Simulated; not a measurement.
**CH6AlFO: a changed input and its effect**

System: CH6AlFO.
Method of run 1: RKS PBE-D4/def2-SVP.

The geometry comes from this level: PBE0-D4/def2-TZVP. Text and figures count atoms from 1; the logs count them from 0 in places.

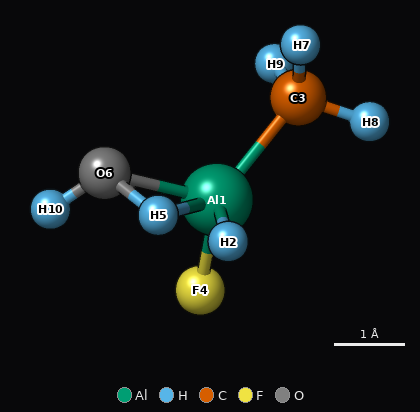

**Figure 1.** The structure as given in the input (ball-and-stick view, seen at a tilt; atoms are numbered from 1 in the order of the input). Sticks mark near contacts. Bond lengths as drawn: Al–C 1.93 Å, Al–F 1.66 Å, Al–H 1.77 to 1.79 Å, Al–O 1.85 Å, C–H 1.09 Å and H–O 0.96 to 1.22 Å.

The input, run 1:
```yaml
crystal:
  periodic: [false, false, false]
  atoms:
    - {symbol: Al, position_ang: [-0.479260, -0.020887, -0.177862]}
    - {symbol: H, position_ang: [-0.476292, 1.686755, -0.635772]}
    - {symbol: C, position_ang: [0.378455, -0.432502, 1.502285]}
    - {symbol: F, position_ang: [-1.943870, -0.673391, -0.602808]}
    - {symbol: H, position_ang: [0.083290, 1.167155, -1.392928]}
    - {symbol: O, position_ang: [0.565084, 0.088293, -1.704139]}
    - {symbol: H, position_ang: [1.331343, 0.092762, 1.606337]}
    - {symbol: H, position_ang: [-0.250524, -0.154446, 2.352354]}
    - {symbol: H, position_ang: [0.579353, -1.505192, 1.586350]}
    - {symbol: H, position_ang: [0.212321, -0.248547, -2.533818]}
basis:
  gaussian: {orbitals: def2-SVP}
hamiltonian: {xc: pbe, dispersion: d4}
```

Command:
```bash
dft run in.yaml --threads 4 --pin off --events-out ev --progress --plain --max-ram 9574MiB
```

Hardware: 4 threads of Arm Neoverse V2, 23 GiB of memory available, shared host.

Output (run 1):
```
Functional definition: PBE
  parameter kappa = 0.804
  parameter beta = 0.06672455060314922
  exchange = pbe_x(kappa = kappa, mu = beta*pi^2/3)
  correlation = pbe_c(beta = beta)
990 factors; their error is unknown
mean field evaluation 1: about -12467.9283 eV, gradient 8.0e1 eV
mean field evaluation 2: about -12438.4675 eV, gradient 1.4e2 eV
mean field evaluation 4: about -12480.8207 eV, gradient 9.9e0 eV
mean field evaluation 8: about -12481.0533 eV, gradient 1.4e-1 eV
mean field evaluation 16: about -12481.0094 eV, gradient 5.8e-5 eV
mean field -12481.00940885 eV, -458.6686358432 hartree, gradient 5.8e-5 eV, S^2 0.000000; 0 other end points of the search recorded, 0 dependent functions left out
reference -12481.00944916 eV, -458.6686373245 hartree; 21, 21 occupied and 69, 69 virtual orbitals, 990 factors
Total energy: -12481.15269476 eV, -458.6739015032 hartree
```

For run 2 the input was changed thus:
```diff
-    - {symbol: Al, position_ang: [-0.479260, -0.020887, -0.177862]}
-    - {symbol: H, position_ang: [-0.476292, 1.686755, -0.635772]}
-    - {symbol: C, position_ang: [0.378455, -0.432502, 1.502285]}
-    - {symbol: F, position_ang: [-1.943870, -0.673391, -0.602808]}
-    - {symbol: H, position_ang: [0.083290, 1.167155, -1.392928]}
-    - {symbol: O, position_ang: [0.565084, 0.088293, -1.704139]}
-    - {symbol: H, position_ang: [1.331343, 0.092762, 1.606337]}
-    - {symbol: H, position_ang: [-0.250524, -0.154446, 2.352354]}
-    - {symbol: H, position_ang: [0.579353, -1.505192, 1.586350]}
-    - {symbol: H, position_ang: [0.212321, -0.248547, -2.533818]}
+    - {symbol: Al, position_ang: [-0.303896, -0.428142, -0.404164]}
+    - {symbol: H, position_ang: [-0.873842, 1.928339, -0.459741]}
+    - {symbol: C, position_ang: [0.430686, -0.457660, 1.380672]}
+    - {symbol: F, position_ang: [-1.942301, -0.486100, -0.646532]}
+    - {symbol: H, position_ang: [-0.163921, 1.966031, -0.704640]}
+    - {symbol: O, position_ang: [0.713829, -0.525909, -1.753275]}
+    - {symbol: H, position_ang: [1.447607, -0.058262, 1.397007]}
+    - {symbol: H, position_ang: [-0.180429, 0.122175, 2.076713]}
+    - {symbol: H, position_ang: [0.476278, -1.480422, 1.766608]}
+    - {symbol: H, position_ang: [0.395890, -0.580051, -2.652648]}
```

What does this change do to the results?

With the same method and basis, run 2 lies 16.5 kcal/mol lower.

Output (run 2):
```
Functional definition: PBE
  parameter kappa = 0.804
  parameter beta = 0.06672455060314922
  exchange = pbe_x(kappa = kappa, mu = beta*pi^2/3)
  correlation = pbe_c(beta = beta)
990 factors; their error is unknown
mean field evaluation 1: about -12466.9311 eV, gradient 8.6e1 eV
mean field evaluation 2: about -12420.0714 eV, gradient 1.6e2 eV
mean field evaluation 4: about -12481.4536 eV, gradient 1.2e1 eV
mean field evaluation 8: about -12481.7621 eV, gradient 1.9e-1 eV
mean field evaluation 16: about -12481.7194 eV, gradient 6.9e-5 eV
mean field -12481.71942675 eV, -458.6947285196 hartree, gradient 7.1e-5 eV, S^2 0.000000; 0 other end points of the search recorded, 0 dependent functions left out
reference -12481.71946629 eV, -458.6947299727 hartree; 21, 21 occupied and 69, 69 virtual orbitals, 990 factors
Total energy: -12481.86709510 eV, -458.7001552315 hartree
```

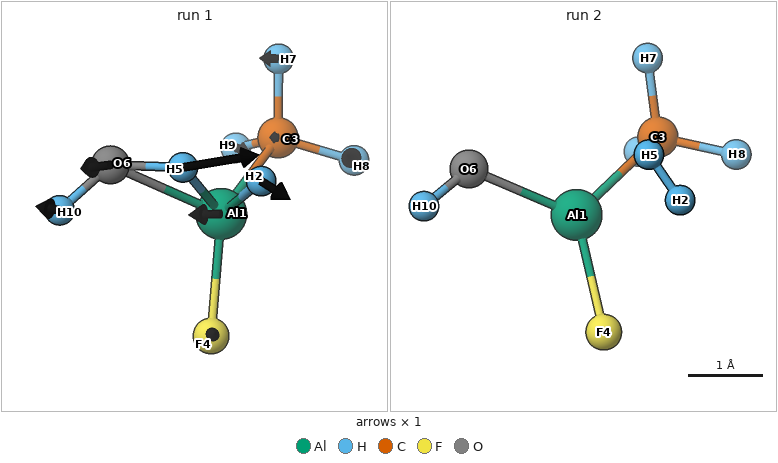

**Figure 2.** The two input geometries at one scale (ball-and-stick view, seen at a tilt). The black arrows on the first give the shifts of the atoms after the best rigid fit, at true length. The atom that moves furthest after the best rigid fit is H5 (1.09 Å). Largest moves by element: H 1.09 Å, O 0.63 Å, Al 0.50 Å, F 0.19 Å, C 0.13 Å. Among the contacts that change: H5–O6 1.222 → 2.843 Å, Al1–H2 1.768 → 2.425 Å, Al1–H5 1.790 → 2.417 Å, H2–H5 1.075 → 0.752 Å.

The two runs side by side:

```tsv
quantity	run 1	run 2
outcome	converged	converged
total energy (hartree)	−458.673902	−458.700155
basis functions	90	90
wall time (shared host)	0.65 s	0.55 s
```
